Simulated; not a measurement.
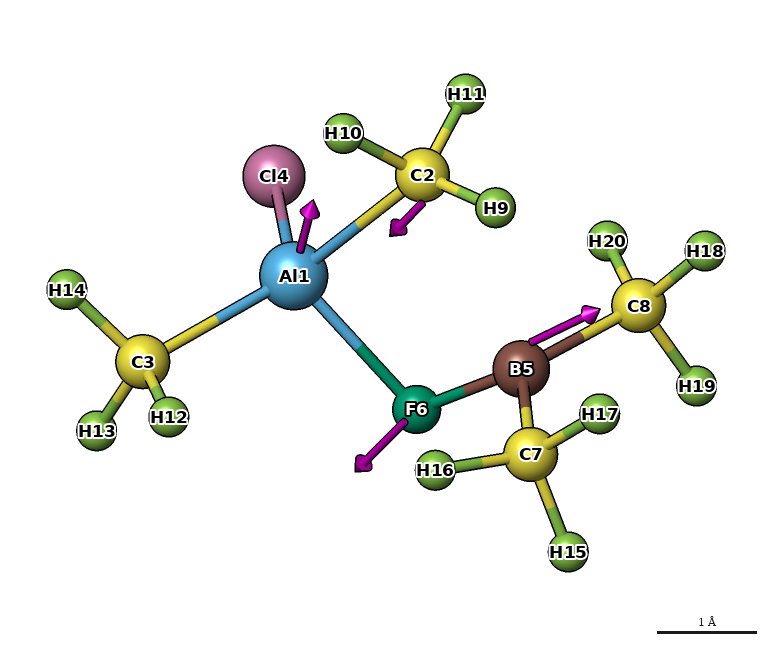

Arrows show the forces on the atoms, 1 Å of arrow for 1 eV/Å; forces under a tenth of the largest aren't drawn. Level of theory: PBE0-D4/def2-SVP.

**Along which bond is the force strongest?**

B5–F6, now 1.426 Å: the forces push its atoms apart, so a first step downhill lengthens it.

The PBE0-D4/def2-SVP run behind this (20 atoms in its input) took 2.3 min of wall time on one NVIDIA H100 GPU, with 4 threads of AMD EPYC 7R13. The host and GPU were shared with other jobs. The program was a development build.
